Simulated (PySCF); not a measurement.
EPR calculation of C6H7FN

System: C6H7FN, multiplicity 2.
Method: UKS B3LYP, pcH-1 on C F H N, non-relativistic, mean-field spin-orbit, GIAO (PySCF 2.14.0).

It belongs to a series of runs on one base structure; here: H removed from N.

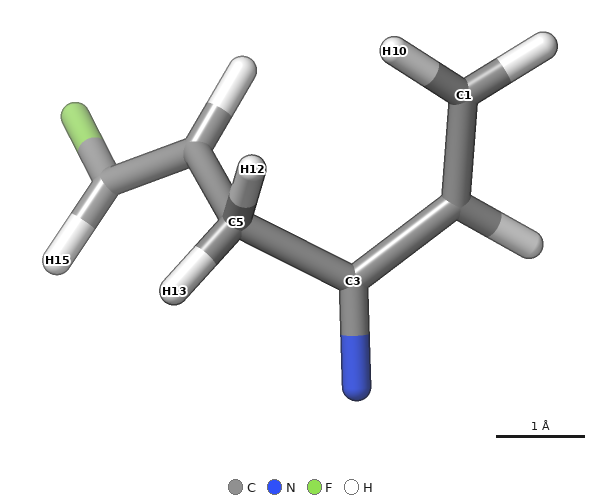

Figure 1. The structure (stick view, seen at a tilt; atoms are numbered from 1 in the order of the input). Bond lengths as drawn: C–C 1.32 to 1.55 Å, C–F 1.34 Å, C–H 1.08 to 1.09 Å and C–N 1.23 Å.

## Input
```
{"job": {"kind": "epr", "basis": "pcH-1"}, "charge": 0, "multiplicity": 2}
C     -2.125602     0.685190     0.423786
C     -1.674578    -0.550539     0.568427
C     -0.576291    -1.173028    -0.197326
N     -0.368047    -2.380971    -0.239648
C      0.353713    -0.209264    -0.976043
C      1.166369     0.563642    -0.007204
C      2.448773     0.318924     0.210046
F      3.152694     1.022406     1.107603
H     -2.951822     1.038885     1.017888
H     -1.721400     1.392845    -0.280713
H     -2.137031    -1.227835     1.273053
H     -0.280567     0.438025    -1.581386
H      0.988113    -0.812636    -1.624580
H      0.669713     1.326563     0.575217
H      3.051550    -0.424218    -0.291033
```

The first line tells a small driver script what to run in PySCF; the rest is the geometry in Å.

Run on 1 CPU thread, shared host.

Command:
```bash
OMP_NUM_THREADS=1 python <driver script> task.json out
```

## What the program printed
```
UKS, coarse grid
  cycle   1  E = -387.27727460  |g| = 4.09e-01
  cycle   2  E = -387.21267559  |g| = 6.05e-01
  cycle   3  E = -387.34996321  |g| = 1.05e-01
  cycle   4  E = -387.35344039  |g| = 6.54e-02
  cycle   5  E = -387.35536349  |g| = 2.29e-02
  cycle   6  E = -387.35564142  |g| = 6.46e-03
  cycle   7  E = -387.35568021  |g| = 4.07e-03
  cycle   8  E = -387.35569421  |g| = 1.90e-03
  cycle   9  E = -387.35570070  |g| = 9.70e-04
UKS, final grid
  cycle   1  E = -387.35577027  |g| = 1.07e-03
  cycle   2  E = -387.35577029  |g| = 1.62e-03
  cycle   3  E = -387.35577152  |g| = 3.25e-04
  cycle   4  E = -387.35577173  |g| = 2.56e-04
  cycle   5  E = -387.35577197  |g| = 7.43e-05
  cycle   6  E = -387.35577198  |g| = 3.05e-05
  cycle   7  E = -387.35577198  |g| = 1.54e-05
E = -387.35577198 Eh   <S^2> = 0.7607 (exact 0.7500)
g shifts (ppm)      1          2          3
  rmc          -226       -226       -226
  gc             57         -6         14
  oz_so        -371        148       2595
  total        -539        -84       2383
hyperfine (MHz)  atom isotope    a_iso     a_fc   dipolar eigenvalues
    0   13C       3.52       3.52     -7.78      1.98      5.80
    1   13C     105.15     105.15     -9.28     -3.55     12.84
    2   13C     -61.56     -61.56    -17.37      0.78     16.59
    3   14N      21.88      21.88    -46.34    -35.19     81.53
    4   13C      99.41      99.41    -12.14    -10.94     23.08
    5   13C      -5.48      -5.48     -3.70      1.03      2.67
    6   13C       4.80       4.80     -3.68     -2.98      6.66
    7   19F       7.38       7.38    -12.38    -11.76     24.14
    8    1H      11.96      11.96     -1.48     -0.76      2.23
    9    1H       3.69       3.69     -2.04     -1.91      3.96
   10    1H      -7.82      -7.82     -6.61     -2.25      8.86
   11    1H       3.90       3.90     -5.96     -1.83      7.79
   12    1H      -6.83      -6.83     -8.99     -2.12     11.11
   13    1H       1.82       1.82     -1.56     -1.14      2.70
   14    1H      -2.61      -2.61     -1.94      0.31      1.63
```

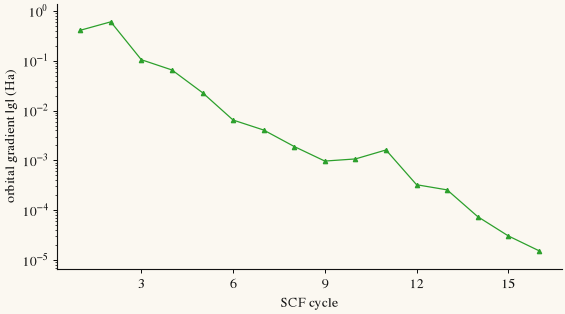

Figure 2. Convergence of the self-consistent field: orbital gradient |g| against the SCF cycle. All cycles printed in the log are drawn one after another.

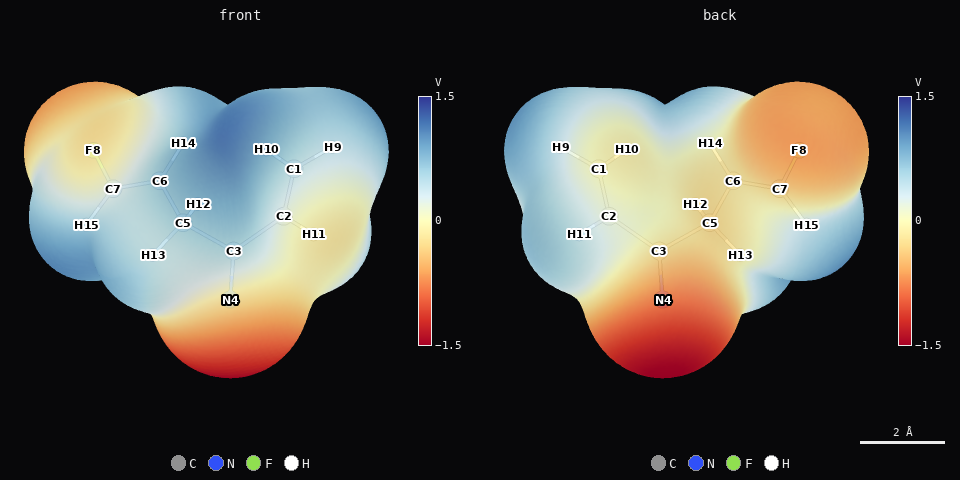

Figure 3. The electrostatic potential painted on the density surface at 0.001 e/bohr³, seen at a tilt and from behind; red is negative and blue positive.

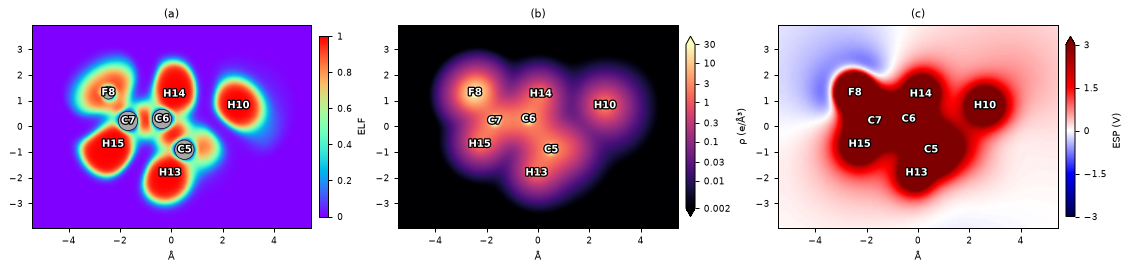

Figure 4. (a) electron localisation function; (b) electron density; (c) molecular electrostatic potential on the plane of atoms C6, C7 and F8. Grey discs, where drawn, cover atomic cores. Atoms in the plane: C, F and H. C–H (1.09 Å): ρ is about 2 e/Å³ halfway; the ELF climbs to about 1 towards the hydrogen, as it does in any bond to H; a covalent bond by its length.

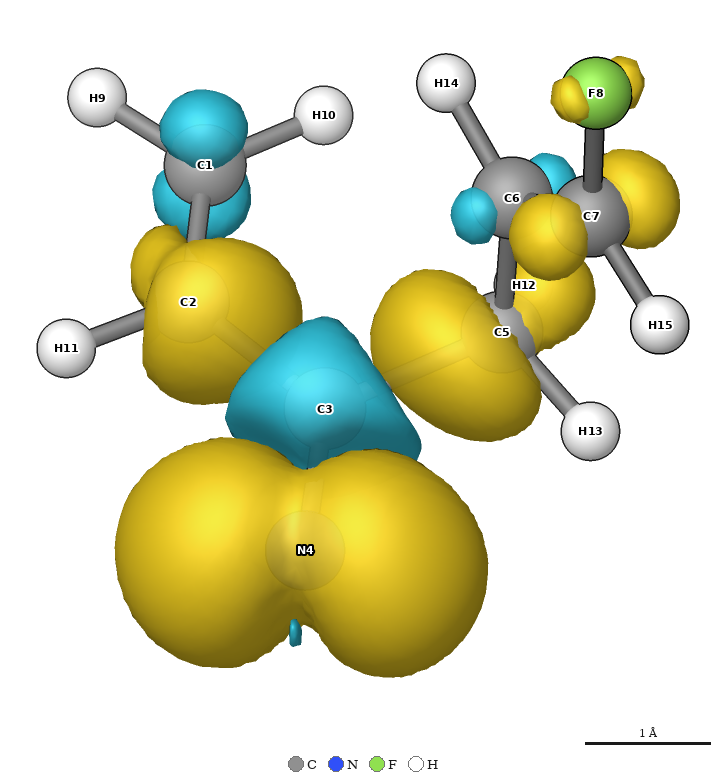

Figure 5. Isosurfaces of the spin density (α minus β) at +0.015 (yellow) and −0.015 e/Å³ (cyan), seen at an oblique angle. The unpaired spin (1 electron) lies mostly on N4 (about 0.8) and C5 (about 0.1), in electrons by Hirshfeld's partition.

## Results in brief

```tsv
quantity	value
outcome	converged
total energy	−387.355772 hartree
⟨S²⟩	0.761
isotropic g	2.0029
wall time	71 s
peak memory	0.97 GiB
```

Hardware: one thread of Arm Neoverse V2. The machine was shared with other jobs.
